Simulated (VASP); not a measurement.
**A VASP study of SiMo3 (PBEsol): structure first, properties next**

Aim: relax SiMo3, then compute properties on the relaxed cell. The steps: full relaxation (PBEsol), second relaxation, density, ELF and potential (PBEsol), bands along the symmetry lines (PBEsol), density of states (PBEsol), vibrations at Γ (PBEsol) and optical spectrum (PBEsol). The start is a cell from a database of measured crystal structures.

Method: PBEsol; plane waves and PAW (Si, Mo_sv), in VASP 6.6.1.

### 1. Starting point

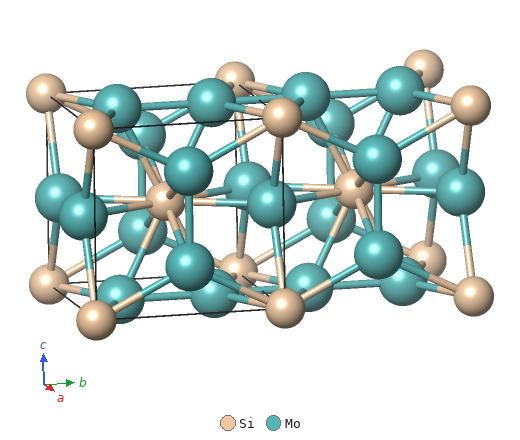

Start, viewed slightly off an axis; silicon light orange, molybdenum teal. 1×2×1 cells are drawn. Some periodic images of atoms are drawn too.

As a file:

```
Si Mo
1.0
     4.88900    0.00000    0.00000
     0.00000    4.88900    0.00000
     0.00000    0.00000    4.88900
Si Mo
2 6
Direct
  0.00000 0.00000 0.00000
  0.50000 0.50000 0.50000
  0.25000 0.00000 0.50000
  0.50000 0.75000 0.00000
  0.75000 0.00000 0.50000
  0.50000 0.25000 0.00000
  0.00000 0.50000 0.75000
  0.00000 0.50000 0.25000
```

### 2. Full relaxation (PBEsol)

The start need not lie at this functional's minimum. ISIF = 3 frees volume, shape and positions, and EDIFFG sets the threshold on forces and stress at which the search stops. PBEsol restores the gradient expansion of exchange and is tuned for the cells of solids.

File INCAR:

```
SYSTEM = SiMo3
PREC = Accurate
ENCUT = 400
EDIFF = 1E-06
NELM = 100
ISMEAR = 1
SIGMA = 0.2
LREAL = .FALSE.
ALGO = Normal
GGA = PS
NBANDS = 57
LASPH = .TRUE.
LORBIT = 11
LWAVE = .FALSE.
LCHARG = .FALSE.
KPAR = 4
IBRION = 2
NSW = 60
ISIF = 3
EDIFFG = -0.01
```

File POSCAR:

```
SiMo3
1.0
    4.8890000000      0.0000000000      0.0000000000
    0.0000000000      4.8890000000      0.0000000000
    0.0000000000      0.0000000000      4.8890000000
Si Mo
2 6
Direct
    0.0000000000      0.0000000000      0.0000000000
    0.5000000000      0.5000000000      0.5000000000
    0.2500000000      0.0000000000      0.5000000000
    0.5000000000      0.7500000000      0.0000000000
    0.7500000000      0.0000000000      0.5000000000
    0.5000000000      0.2500000000      0.0000000000
    0.0000000000      0.5000000000      0.7500000000
    0.0000000000      0.5000000000      0.2500000000
```

File KPOINTS:

```
Automatic mesh
0
Gamma
4 4 4
0 0 0
```

PAW data sets: Si and Mo_sv (PBE family, release 64).

Command:

```console
$ mpirun -np 4 vasp_std
```

Log:

```text
[banner, memory and clock lines left out]
running    4 mpi-ranks, on    1 nodes
 distrk:  each k-point on    1 cores,    4 groups
 distr:  one band on    1 cores,    1 groups

 POSCAR found type information on POSCAR SiMo
 POSCAR found :  2 types and       8 ions
|                                                                             |
|               ----> ADVICE to this user running VASP <----                  |
|                                                                             |
|     You enforced a specific xc type in the INCAR file but a different       |
|     [... a line on the potential file left out ...]
|     I HOPE YOU KNOW WHAT YOU ARE DOING!                                     |
|                                                                             |

 LDA part: xc-table for (Slater+PW92), standard interpolation
 POSCAR, INCAR and KPOINTS ok, starting setup
 FFT: planning ... GRIDC
 FFT: planning ... GRID_SOFT
 FFT: planning ... GRID
 WAVECAR not read
 entering main loop
       N       E                     dE             d eps       ncg     rms          rms(c)
DAV:   1     0.953982634747E+03    0.95398E+03   -0.49182E+04  1164   0.136E+03
DAV:   2    -0.485610650034E+02   -0.10025E+04   -0.97255E+03  1247   0.472E+02
DAV:   3    -0.888032537257E+02   -0.40242E+02   -0.38821E+02  1454   0.857E+01
DAV:   4    -0.896078051166E+02   -0.80455E+00   -0.79553E+00  1376   0.102E+01
DAV:   5    -0.896250755175E+02   -0.17270E-01   -0.17235E-01  1384   0.139E+00    0.457E+01
DAV:   6    -0.853838942260E+02    0.42412E+01   -0.14878E+01  1270   0.173E+01    0.124E+01
DAV:   7    -0.850174845216E+02    0.36641E+00   -0.97569E-01  1408   0.419E+00    0.345E+00
DAV:   8    -0.849553833550E+02    0.62101E-01   -0.13338E-01  1291   0.119E+00    0.606E-01
DAV:   9    -0.849538473674E+02    0.15360E-02   -0.70342E-03  1416   0.328E-01    0.304E-01
DAV:  10    -0.849536373296E+02    0.21004E-03   -0.76460E-04  1349   0.159E-01    0.132E-01
DAV:  11    -0.849536499670E+02   -0.12637E-04   -0.39779E-05  1336   0.295E-02    0.252E-02
DAV:  12    -0.849536472527E+02    0.27143E-05   -0.94343E-06  1335   0.163E-02    0.276E-03
DAV:  13    -0.849536467358E+02    0.51687E-06   -0.26864E-07   840   0.243E-03
   1 F= -.84953647E+02 E0= -.84949446E+02  d E =-.849536E+02
 curvature:   0.00 expect dE= 0.000E+00 dE for cont linesearch  0.000E+00
 trial: gam= 0.00000 g(F)=  0.165E-49 g(S)=  0.131E+00 ort = 0.000E+00 (trialstep = 0.100E+01)
 search vector abs. value=  0.131E+00
 bond charge predicted
       N       E                     dE             d eps       ncg     rms          rms(c)
DAV:   1    -0.875323675149E+02   -0.25787E+01   -0.73298E+01  1150   0.556E+01    0.231E+01
DAV:   2    -0.849865493578E+02    0.25458E+01   -0.80465E+00  1148   0.156E+01    0.283E+00
DAV:   3    -0.848515462205E+02    0.13500E+00   -0.75295E-01  1277   0.446E+00    0.324E+00
DAV:   4    -0.848523618614E+02   -0.81564E-03   -0.17344E-01  1262   0.120E+00    0.490E-01
DAV:   5    -0.848478063293E+02    0.45555E-02   -0.15338E-02  1247   0.586E-01    0.353E-01
DAV:   6    -0.848468929037E+02    0.91343E-03   -0.54610E-03  1257   0.227E-01    0.137E-01
DAV:   7    -0.848469104816E+02   -0.17578E-04   -0.67234E-04  1376   0.857E-02    0.283E-02
DAV:   8    -0.848469097459E+02    0.73566E-06   -0.88117E-06  1092   0.125E-02
   2 F= -.84846910E+02 E0= -.84840943E+02  d E =0.106737E+00
 trial-energy change:    0.106737  1 .order    0.110347   -0.131279    0.351973
 step:   0.2807(harm=  0.2717)  dis= 0.00000  next Energy=   -84.972152 (dE=-0.185E-01)
 bond charge predicted
       N       E                     dE             d eps       ncg     rms          rms(c)
DAV:   1    -0.863915889739E+02   -0.15447E+01   -0.38806E+01  1150   0.410E+01    0.137E+01
DAV:   2    -0.850298112668E+02    0.13618E+01   -0.46640E+00  1149   0.115E+01    0.223E+00
DAV:   3    -0.849732444788E+02    0.56567E-01   -0.37602E-01  1301   0.313E+00    0.151E+00
DAV:   4    -0.849721043387E+02    0.11401E-02   -0.50763E-02  1275   0.647E-01    0.417E-01
DAV:   5    -0.849720953695E+02    0.89692E-05   -0.97330E-03  1226   0.502E-01    0.418E-01
DAV:   6    -0.849724667588E+02   -0.37139E-03   -0.87657E-04  1318   0.115E-01    0.477E-02
DAV:   7    -0.849724526096E+02    0.14149E-04   -0.82982E-05  1286   0.305E-02    0.109E-02
DAV:   8    -0.849724533701E+02   -0.76050E-06   -0.43403E-06  1062   0.661E-03
   3 F= -.84972453E+02 E0= -.84967675E+02  d E =-.188066E-01
 curvature:  -0.14 expect dE=-0.182E-05 dE for cont linesearch -0.182E-05
 trial: gam=-0.01001 g(F)=  0.327E-49 g(S)=  0.134E-04 ort = 0.133E-02 (trialstep = 0.856E+00)
 search vector abs. value=  0.147E-08
 reached required accuracy - stopping structural energy minimisation
```

Wall time 21 s (4 MPI ranks of Intel Xeon Platinum 8488C (Sapphire Rapids), shared host); peak memory 0.78 GiB; 81 s of CPU time.

Lines that name or quote the potential files are left out of all logs, and their timing lines are given in words.

From OUTCAR (step 2):

```text
ion  position               nearest neighbor table
   1  0.000  0.000  0.000-   3 2.73   4 2.73   5 2.73   6 2.73   7 2.73   8 2.73   3 2.73   5 2.73
                             7 2.73   8 2.73   4 2.73   6 2.73
   2  0.500  0.500  0.500-   3 2.73   4 2.73   5 2.73   6 2.73   7 2.73   8 2.73   4 2.73   6 2.73
                             3 2.73   5 2.73   7 2.73   8 2.73
   3  0.250  0.000  0.500-   5 2.44   5 2.44   1 2.73   1 2.73   2 2.73   2 2.73   8 2.99   4 2.99
                             4 2.99   6 2.99   6 2.99   7 2.99   8 2.99   7 2.99
   4  0.500  0.750  0.000-   6 2.44   6 2.44   1 2.73   2 2.73   2 2.73   1 2.73   8 2.99   5 2.99
                             3 2.99   5 2.99   3 2.99   7 2.99   7 2.99   8 2.99
   5  0.750  0.000  0.500-   3 2.44   3 2.44   1 2.73   1 2.73   2 2.73   2 2.73   8 2.99   4 2.99
                             4 2.99   6 2.99   6 2.99   7 2.99   8 2.99   7 2.99
   6  0.500  0.250  0.000-   4 2.44   4 2.44   1 2.73   2 2.73   2 2.73   1 2.73   8 2.99   3 2.99
                             3 2.99   5 2.99   5 2.99   7 2.99   7 2.99   8 2.99
   7  0.000  0.500  0.750-   8 2.44   8 2.44   1 2.73   2 2.73   1 2.73   2 2.73   3 2.99   4 2.99
                             5 2.99   3 2.99   5 2.99   6 2.99   4 2.99   6 2.99
   8  0.000  0.500  0.250-   7 2.44   7 2.44   1 2.73   2 2.73   1 2.73   2 2.73   3 2.99   4 2.99
                             5 2.99   3 2.99   5 2.99   6 2.99   4 2.99   6 2.99

  LATTYP: Found a simple cubic cell.
 ALAT       =     4.8890000000

 Subroutine GETGRP returns: Found 48 space group operations
 (whereof 24 operations were pure point group operations)

The static configuration has the point symmetry T_h .
 The point group associated with its full space group is O_h .

 Found     10 irreducible k-points:

   k-points           NKPTS =     10   k-points in BZ     NKDIM =     10   number of bands    NBANDS=     57

   dimension x,y,z NGX =    32 NGY =   32 NGZ =   32
   dimension x,y,z NGXF=    64 NGYF=   64 NGZF=   64

   ENCUT  =  400.0 eV  29.40 Ry    5.42 a.u.   7.97  7.97  7.97*2*pi/ulx,y,z

   NELECT =      92.0000    total number of electrons

 k-points in reciprocal lattice and weights: Automatic mesh
   0.00000000  0.00000000  0.00000000       0.016
   0.25000000  0.00000000  0.00000000       0.094
   0.50000000  0.00000000  0.00000000       0.047
   0.25000000  0.25000000  0.00000000       0.188
   0.50000000  0.25000000  0.00000000       0.188
   0.50000000  0.50000000  0.00000000       0.047
   0.25000000  0.25000000  0.25000000       0.125
   0.50000000  0.25000000  0.25000000       0.188
   0.50000000  0.50000000  0.25000000       0.094
   0.50000000  0.50000000  0.50000000       0.016

 average (electrostatic) potential at core
       1 -76.4308       2 -76.4308       3 -68.5802       4 -68.5802       5 -68.5802
       6 -68.5802       7 -68.5802       8 -68.5802

 E-fermi :  12.8274

 k-point     1 :       0.0000    0.0000    0.0000
  band No.  band energies     occupation
    ...
     40      10.6327      2.00000
     41      10.6327      2.00000
     42      10.6327      2.00000
     43      11.2642      2.00000
     44      11.2642      2.00000
     45      14.1328     -0.00000
     46      14.1328     -0.00000
     47      14.1328     -0.00000
     48      14.9781     -0.00000
     49      15.2749     -0.00000
    ...

 k-point     2 :       0.2500    0.0000    0.0000
  band No.  band energies     occupation
    ...
     40      10.5852      2.00000
     41      10.8704      2.00000
     42      10.8704      2.00000
     43      11.3920      2.00000
     44      11.5167      2.00000
     45      13.1463     -0.04661
     46      13.8291     -0.00000
     47      13.8291     -0.00000
     48      14.6433     -0.00000
     49      14.8081     -0.00000
    ...

 k-point     3 :       0.5000    0.0000    0.0000
  band No.  band energies     occupation
    ...
     40      10.2298      2.00000
     41      10.3388      2.00000
     42      10.3388      2.00000
     43      11.1353      2.00000
     44      11.1353      2.00000
     45      13.1389     -0.05005
     46      13.1389     -0.05005
     47      13.8007     -0.00000
     48      13.8007     -0.00000
     49      14.3947     -0.00000
    ...

  Total       -0.0272407     -0.0272407     -0.0272407     -0.0000000      0.0000000      0.0000000
  in kB       -0.3786374     -0.3786374     -0.3786374     -0.0000000      0.0000000      0.0000000
  external PRESSURE =      -0.3786374 kB  Pullay stress =       0.0000000 kB

  energy-cutoff  :      400.00
  volume of cell :      115.27
      direct lattice vectors                 reciprocal lattice vectors
     4.866706333  0.000000000  0.000000000     0.205477777  0.000000000  0.000000000
    -0.000000000  4.866706333  0.000000000    -0.000000000  0.205477777  0.000000000
     0.000000000  0.000000000  4.866706333    -0.000000000 -0.000000000  0.205477777

 POSITION                                       TOTAL-FORCE (eV/Angst)
 -----------------------------------------------------------------------------------
      0.00000      0.00000      0.00000         0.000000     -0.000000     -0.000000
      2.43335      2.43335      2.43335         0.000000     -0.000000     -0.000000
      1.21668      0.00000      2.43335        -0.000000      0.000000     -0.000000
      2.43335      3.65003      0.00000        -0.000000     -0.000000      0.000000
      3.65003      0.00000      2.43335         0.000000      0.000000      0.000000
      2.43335      1.21668      0.00000         0.000000      0.000000     -0.000000
     -0.00000      2.43335      3.65003         0.000000     -0.000000     -0.000000
     -0.00000      2.43335      1.21668        -0.000000     -0.000000     -0.000000
 -----------------------------------------------------------------------------------
    total drift:                                0.000000     -0.000000     -0.000000

  FREE ENERGIE OF THE ION-ELECTRON SYSTEM (eV)
  ---------------------------------------------------
  free  energy   TOTEN  =       -84.9724533701 eV

  energy  without entropy=      -84.9581188615  energy(sigma->0) =      -84.96767520

 reached required accuracy - stopping structural energy minimisation

 total charge
# of ion       s       p       d       tot
------------------------------------------
    1        0.711   0.902   0.000   1.613
    2        0.711   0.902   0.000   1.613
    3        2.340   6.211   4.101  12.652
    4        2.340   6.211   4.101  12.652
    5        2.340   6.211   4.101  12.652
    6        2.340   6.211   4.101  12.652
    7        2.340   6.211   4.101  12.652
    8        2.340   6.211   4.101  12.652
--------------------------------------------------
tot         15.464  39.068  24.605  79.136

[... 3 further parts left out ...]
```

CONTCAR:

```
SiMo3
   1.00000000000000
     4.8667063327770297    0.0000000000000000    0.0000000000000000
    -0.0000000000000000    4.8667063327770297    0.0000000000000000
     0.0000000000000000    0.0000000000000000    4.8667063327770297
  Si              Mo
     2     6
Direct
     0.0000000000000000    0.0000000000000000    0.0000000000000000
     0.5000000000000000    0.5000000000000000    0.5000000000000000
     0.2500000000000000    0.0000000000000000    0.5000000000000000
     0.5000000000000000    0.7500000000000000    0.0000000000000000
     0.7500000000000000    0.0000000000000000    0.5000000000000000
     0.5000000000000000    0.2500000000000000    0.0000000000000000
     0.0000000000000000    0.5000000000000000    0.7500000000000000
     0.0000000000000000    0.5000000000000000    0.2500000000000000
```

The k-mesh is coarse for a metal. The PAW data sets were made with PBE, which is usual practice but a small mismatch for other functionals. The run keeps the 48 symmetry operations of its start, so it cannot find a distortion of lower symmetry.

The steps of the relaxation:

```csv
step,energy less that of the first step (eV),largest force (eV/Å),pressure (GPa),volume (Å³)
1,0.0000,0.0000,-3.69,116.86
2,0.1067,0.0000,10.40,111.26
3,-0.0188,0.0000,-0.04,115.27
```

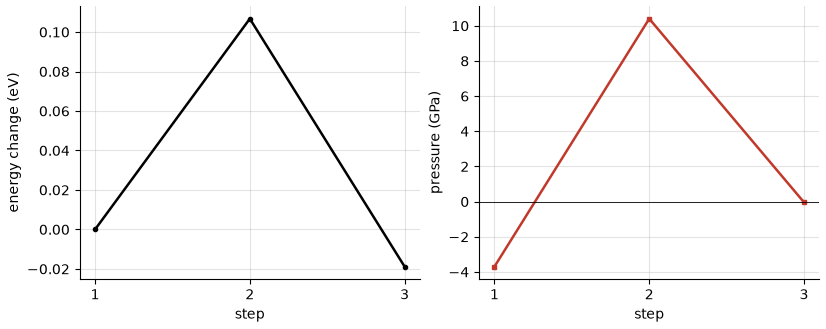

Energy and pressure along the relaxation.

```csv
"conventional cell, symmetrised",before,after,change
a (Å),4.889,4.867,-0.5 %
b (Å),4.889,4.867,-0.5 %
c (Å),4.889,4.867,-0.5 %
volume (Å³/atom),14.61,14.41,-1.4 %
```

Final coordinates:

```cif
data_structure
_symmetry_space_group_name_H-M 'P 1'
_symmetry_Int_Tables_number 1
_cell_length_a 4.8667
_cell_length_b 4.8667
_cell_length_c 4.8667
_cell_angle_alpha 90.000
_cell_angle_beta 90.000
_cell_angle_gamma 90.000
_cell_volume 115.27
loop_
_atom_site_label
_atom_site_type_symbol
_atom_site_fract_x
_atom_site_fract_y
_atom_site_fract_z
_atom_site_occupancy
Si1 Si 0.00000 0.00000 0.00000 1
Si2 Si 0.50000 0.50000 0.50000 1
Mo3 Mo 0.25000 0.00000 0.50000 1
Mo4 Mo 0.50000 0.75000 0.00000 1
Mo5 Mo 0.75000 0.00000 0.50000 1
Mo6 Mo 0.50000 0.25000 0.00000 1
Mo7 Mo 0.00000 0.50000 0.75000 1
Mo8 Mo 0.00000 0.50000 0.25000 1
```

This step gave:

| Quantity | Value |
| --- | --- |
| electrons | 92 |
| bands | 57 |
| irreducible k-points | 10 |
| symmetry operations | 48 |
| free energy (TOTEN) | -84.9725 eV |
| energy at zero smearing | -84.9677 eV |
| Fermi energy | 12.83 eV |
| pressure | -0.03786 GPa |
| metallic | yes |
| SCF cycles over all ionic steps | 29 |

It ends with forces that vanish by symmetry and a pressure of -0.04 GPa. The volume lies -1.4 % from that of the database's start, which holds the thermal and zero-point expansion of its experiment.

(Part 1 of 5 ends here.)

[Lines on the potential files, build, host, timing and source positions are cut from VASP's logs without a mark.]

[Logs are printed without paths, hosts, clocks, repeated set-up lines and the standing remarks that a program may print on its own settings, such as how far it seeks lower states.]

[Hosts, paths, dates, database ids (printed as entryN), source tags and the programs' standing remarks are cut or masked in the printed files.]

[A measured line is paired with the nearest computed mode of its activity, which favours agreement.]

[In band tables of VASP the shares of atoms and orbitals are scaled to a sum of 1 inside the atoms' spheres.]
